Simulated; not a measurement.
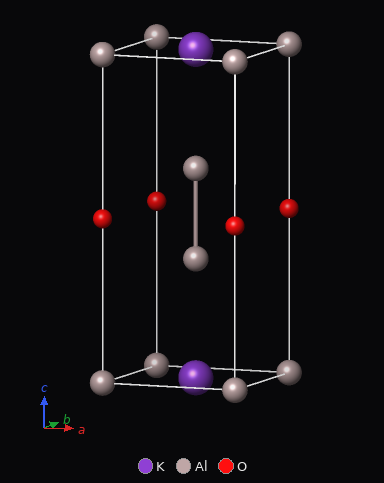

Ball-and-stick drawing of the structure, looking slightly off an axis. One conventional unit cell is framed, with atoms on its boundary repeated. Cell: a = 3.95 Å, b = 3.95 Å, c = 9.14 Å, α = 90.00°, β = 90.00°, γ = 90.00°.

Source of the structure: a random cell made by a generator, so it need not be a real form of the compound. Earlier steps of the study, as a rule a relaxation of our own, may have changed the cell and positions, so they can lie some per cent off the listed ones. It was run through an electronic-structure code as a DFT input.

Summary of the structure:

Answer. It has the composition KAl3O. Space group: P4/mmm (No. 123). Lattice: primitive tetragonal. The cell comprises 1 formula unit: 1 K, 3 Al, 1 O. The bond counts per atom are Al 0 to 1 (mean 0.7).

Theory: DFT PBE, scalar-relativistic, plane waves, PAW. Numerical settings: a basis cut at 420 eV, a 10×10×4 sampling of the Brillouin zone, Gaussian smearing of 0.1 eV, no spin polarisation.

What is the electronic character?

Answer. A metal: bands cross the Fermi level.

What charge does Bader's analysis assign to each element?

Answer. K +0.42 e; Al -0.17 to +0.41 e; O -1.08 e.

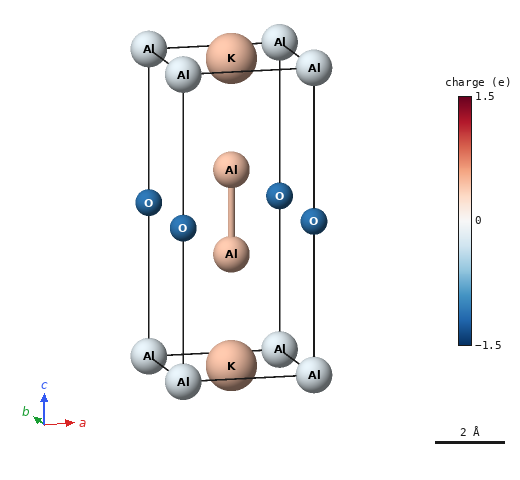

The atoms coloured by those charges. The run's cell of 5 atoms is drawn.

Has the structure come to rest?

Answer. Yes. All forces vanish to within 0.01 eV/Å. The pressure is 0.0 GPa, close to zero.

Cost: the PBE single point behind this (5 atoms in its input) took 1.8 min on one thread of Intel Xeon at 2.5 GHz (Skylake/Cascade Lake), with a peak memory of 0.56 GiB. Launch command: `dft run input.yaml --threads 1 --pin off --max-ram 2560MiB --backend cpu --events-out ev --progress --plain --runs-dir out`. The host was shared, and the program was a development build.
